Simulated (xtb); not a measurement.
# Run report: C₃H₇ClSi, single-point calculation

- system: C₃H₇ClSi, SMILES C=C(C)[SiH2]Cl
- method: GFN1-xTB (xtb 6.7.1 later snapshot)

The geometry comes from this level: GFN2-xTB.

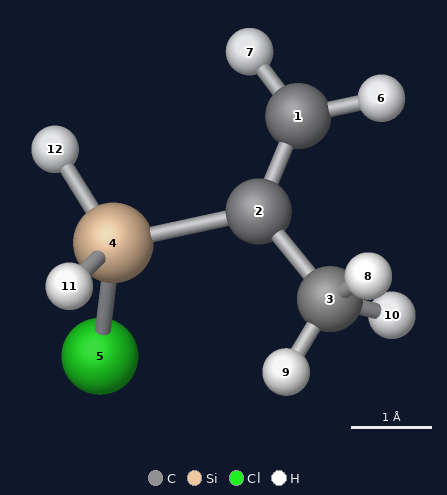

**Figure 1.** The structure (ball-and-stick view, seen at a tilt; atoms are numbered from 1 in the order of the input). Bond lengths as drawn: Cl–Si 2.02 Å, C–C 1.33 to 1.51 Å, C–H 1.08 to 1.09 Å, C–Si 1.89 Å and H–Si 1.46 Å.

**Summary**

```json
{"quantity": "outcome", "value": "converged"}
{"quantity": "electrons treated", "value": "30"}
{"quantity": "total energy", "value": "−16.272496 hartree"}
{"quantity": "dispersion energy", "value": "−0.004888 hartree"}
{"quantity": "basis functions", "value": "46"}
{"quantity": "HOMO", "value": "−11.69 eV"}
{"quantity": "LUMO", "value": "−7.05 eV"}
{"quantity": "dipole moment", "value": "1.40 D"}
{"quantity": "hardware", "value": "1 thread of Arm Neoverse V1, 24 GiB of memory available, shared host"}
{"quantity": "peak memory", "value": "0.072 GiB"}
```

**Input file (struc.tmol)**
```
$coord
      0.749824428990      1.482168891328      2.604798490184  c
      0.023886138215      0.430271741316      0.445937570889  c
     -2.438502591217      1.194363602547     -0.762221032368  c
      1.986196643288     -2.054472448171     -1.205796445601  si
     -0.027041980843     -5.301059724800     -1.332294712384  cl
     -0.377567279700      2.893794306423      3.554688223989  h
      2.498709265548      0.983489064300      3.517290543982  h
     -2.442093070854      3.212836768044     -1.162994148878  h
     -2.764499244976      0.183567995746     -2.520667883116  h
     -4.009998836456      0.801432849454      0.507145800066  h
      2.474766435549     -1.289927052670     -3.817492436140  h
      4.326338989718     -2.536465993518      0.171624926639  h
$end
```

**File xtb.inp**
```
$chrg 0
$spin 0
$end
```

Run as:
```bash
xtb struc.tmol --iterations 250 -I xtb.inp --gfn 1 --sp -P 1 | tee struc.out
```

**Output**
```
* xtb version 6.7.1
   ID    Z sym.   atoms
    1    6 c      1-3
    2   14 si     4
    3   17 cl     5
    4    1 h      6-12

           -------------------------------------------------
          |                Calculation Setup                |
           -------------------------------------------------

          program call               : xtb struc.tmol --iterations 250 -I xtb.inp --gfn 1 --sp -P 1
          coordinate file            : struc.tmol
          omp threads                :                     1

           -------------------------------------------------
          |                 G F N 1 - x T B                 |
           -------------------------------------------------

      * Hamiltonian:
        H0-scaling (s, p, d)           1.850000    2.250000    2.000000
        zeta-weighting                 0.000000
      * Dispersion:
        s8                             2.400000
        a1                             0.630000
        a2                             5.000000
        s9                             0.000000
      * Repulsion:
        kExp                           1.500000
        rExp                           1.000000
      * Coulomb:
        alpha                          2.000000
        third order                    atomic
        anisotropic                    false
      * Halogen bond correction:
        rad-scale                      1.300000
        damping                        0.440000

          ...................................................
          :                      SETUP                      :
          :.................................................:
          :  # basis functions                  46          :
          :  # atomic orbitals                  44          :
          :  # shells                           26          :
          :  # electrons                        30          :
          :  # halogen bonds                     0          :
          :  max. iterations                   250          :
          :  Hamiltonian                  GFN1-xTB          :
          :  restarted?                      false          :
          :  GBSA solvation                  false          :
          :  PC potential                    false          :
          :  electronic temp.          300.0000000     K    :
          :  accuracy                    1.0000000          :
          :  -> integral cutoff          0.2500000E+02      :
          :  -> integral neglect         0.1000000E-07      :
          :  -> SCF convergence          0.1000000E-05 Eh   :
          :  -> wf. convergence          0.2000000E-04 e    :
          :  Broyden damping             0.4000000          :
          :  net charge                          0          :
          :  unpaired electrons                  0          :
          ...................................................

 iter      E             dE          RMSdq      gap      omega  full diag
   1    -16.4414205 -0.164414E+02  0.772E+00    4.69       0.0  T
   2    -16.4586147 -0.171943E-01  0.464E+00    4.70       1.0  T
   3    -16.4588319 -0.217225E-03  0.612E-01    4.56       1.0  T
   4    -16.4603365 -0.150459E-02  0.170E-01    4.63       1.0  T
   5    -16.4604357 -0.991492E-04  0.208E-02    4.64       1.4  T
   6    -16.4604381 -0.242410E-05  0.463E-03    4.64       6.2  T
   7    -16.4604383 -0.212272E-06  0.189E-03    4.64      15.3  T
   8    -16.4604383 -0.124512E-07  0.633E-04    4.64      45.6  T
   9    -16.4604383 -0.528814E-09  0.133E-04    4.64     216.4  T
  10    -16.4604383 -0.453717E-10  0.285E-05    4.64    1012.6  T

   *** convergence criteria satisfied after 10 iterations ***

         #    Occupation            Energy/Eh            Energy/eV
      -------------------------------------------------------------
         1        2.0000           -0.9188317             -25.0027
       ...           ...                  ...                  ...
         9        2.0000           -0.4948775             -13.4663
        10        2.0000           -0.4913297             -13.3698
        11        2.0000           -0.4865826             -13.2406
        12        2.0000           -0.4842801             -13.1779
        13        2.0000           -0.4585659             -12.4782
        14        2.0000           -0.4337581             -11.8032
        15        2.0000           -0.4296611             -11.6917 (HOMO)
        16                         -0.2590129              -7.0481 (LUMO)
        17                         -0.1762065              -4.7948
        18                         -0.1664992              -4.5307
        19                         -0.1387794              -3.7764
        20                         -0.1174218              -3.1952
       ...                                ...                  ...
        44                          1.4374750              39.1157
      -------------------------------------------------------------
                  HL-Gap            0.1706482 Eh            4.6436 eV
             Fermi-level           -0.3443370 Eh           -9.3699 eV

 SCC (total)                   0 d,  0 h,  0 min,  0.011 sec
 SCC setup                      ...        0 min,  0.000 sec (  0.778%)
 Dispersion                     ...        0 min,  0.000 sec (  0.358%)
 classical contributions        ...        0 min,  0.000 sec (  0.092%)
 integral evaluation            ...        0 min,  0.002 sec ( 22.692%)
 iterations                     ...        0 min,  0.004 sec ( 32.999%)
 molecular gradient             ...        0 min,  0.004 sec ( 41.495%)
 printout                       ...        0 min,  0.000 sec (  1.456%)

         :::::::::::::::::::::::::::::::::::::::::::::::::::::
         ::                     SUMMARY                     ::
         :::::::::::::::::::::::::::::::::::::::::::::::::::::
         :: total energy             -16.272496162592 Eh    ::
         :: gradient norm              0.025047611087 Eh/a0 ::
         :: HOMO-LUMO gap              4.643574265651 eV    ::
         ::.................................................::
         :: SCC energy               -16.460438337792 Eh    ::
         :: -> electrostatic           0.002020329801 Eh    ::
         :: repulsion energy           0.192829933325 Eh    ::
         :: dispersion energy         -0.004887758125 Eh    ::
         :: halogen bond corr.         0.000000000000 Eh    ::
         :: add. restraining           0.000000000000 Eh    ::
         :: total charge              -0.000000000000 e     ::
         :::::::::::::::::::::::::::::::::::::::::::::::::::::

           -------------------------------------------------
          |                Property Printout                |
           -------------------------------------------------

    * Orbital Energies and Occupations

         #    Occupation            Energy/Eh            Energy/eV
      -------------------------------------------------------------
         1        2.0000           -0.9188317             -25.0027
       ...           ...                  ...                  ...
         3        2.0000           -0.6269509             -17.0602
         4        2.0000           -0.6164670             -16.7749
         5        2.0000           -0.5667099             -15.4210
         6        2.0000           -0.5379612             -14.6387
         7        2.0000           -0.5286035             -14.3840
         8        2.0000           -0.5242376             -14.2652
         9        2.0000           -0.4948775             -13.4663
        10        2.0000           -0.4913297             -13.3698
        11        2.0000           -0.4865826             -13.2406
        12        2.0000           -0.4842801             -13.1779
        13        2.0000           -0.4585659             -12.4782
        14        2.0000           -0.4337581             -11.8032
        15        2.0000           -0.4296611             -11.6917 (HOMO)
        16                         -0.2590129              -7.0481 (LUMO)
        17                         -0.1762065              -4.7948
        18                         -0.1664992              -4.5307
        19                         -0.1387794              -3.7764
        20                         -0.1174218              -3.1952
        21                         -0.1039781              -2.8294
        22                         -0.0692433              -1.8842
        23                         -0.0640671              -1.7434
        24                         -0.0609123              -1.6575
        25                         -0.0599123              -1.6303
        26                         -0.0556766              -1.5150
       ...                                ...                  ...
        44                          1.4374750              39.1157
      -------------------------------------------------------------
                  HL-Gap            0.1706482 Eh            4.6436 eV
             Fermi-level           -0.3443370 Eh           -9.3699 eV

  Mulliken/CM5 charges         n(s)   n(p)   n(d)
     1     -0.05888 -0.15586   1.050  3.009  0.000
     2     -0.06998 -0.05522   1.107  2.963  0.000
     3     -0.07785 -0.22030   1.003  3.075  0.000
     4      0.26877  0.00772   1.224  1.737  0.771
     5     -0.08653 -0.04310   1.886  5.208 -0.007
     6      0.02534  0.07929   0.975  0.000  0.000
     7      0.02990  0.08524   0.970  0.000  0.000
     8      0.03542  0.08798   0.965  0.000  0.000
     9      0.03051  0.08519   0.969  0.000  0.000
    10      0.03595  0.08857   0.964  0.000  0.000
    11     -0.06757  0.01861   1.068  0.000  0.000
    12     -0.06509  0.02188   1.065  0.000  0.000

Wiberg/Mayer (AO) data.
largest (>0.10) Wiberg bond orders for each atom

 ---------------------------------------------------------------------------
     #   Z sym  total        # sym  WBO       # sym  WBO       # sym  WBO
 ---------------------------------------------------------------------------
     1   6      3.998 --     2      1.876     6      0.976     7      0.972
                             4      0.105
     2   6      3.955 --     1      1.876     4      1.015     3      1.000
     3   6      3.998 --     2      1.000     9      0.976     8      0.975
                            10      0.974
     4  14      4.502 --     5      1.436     2      1.015    12      0.931
                            11      0.931     1      0.105
     5  17      1.502 --     4      1.436
     6   1      1.004 --     1      0.976
     7   1      1.007 --     1      0.972
     8   1      1.005 --     3      0.975
     9   1      1.007 --     3      0.976
    10   1      1.005 --     3      0.974
    11   1      0.992 --     4      0.931
    12   1      0.991 --     4      0.931
 ---------------------------------------------------------------------------

Topologies differ in total number of bonds
Writing topology from bond orders to xtbtopo.mol

 dipole moment from electron density (au)
     X       Y       Z
   0.0255   0.5414   0.0940  total (Debye):    1.398

           -------------------------------------------------
          | TOTAL ENERGY              -16.272496162592 Eh   |
          | GRADIENT NORM               0.025047611087 Eh/α |
          | HOMO-LUMO GAP               4.643574265651 eV   |
           -------------------------------------------------

------------------------------------------------------------------------
------------------------------------------------------------------------
 total:
 *  cpu-time:     0 d,  0 h,  0 min,  0.017 sec
 * ratio c/w:     1.000 speedup
 SCF:
 *  cpu-time:     0 d,  0 h,  0 min,  0.011 sec
 * ratio c/w:     1.000 speedup
```

**Standard error**
```
normal termination of xtb
```

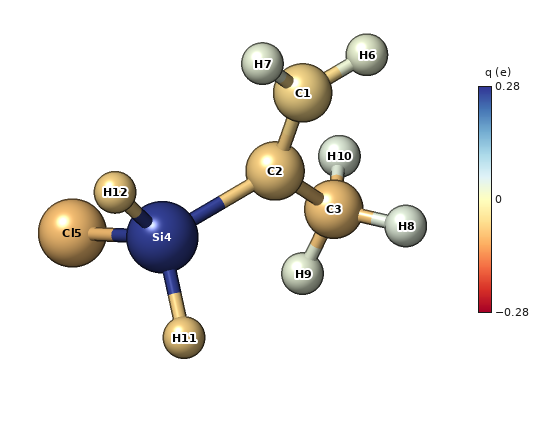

**Figure 2.** Mulliken charges, as the colour of each atom (ball-and-stick view, seen at a tilt; atoms are numbered from 1 in the order of the input). By element: C −0.08 to −0.06, Si +0.27, Cl −0.09 and H −0.07 to +0.04 e.
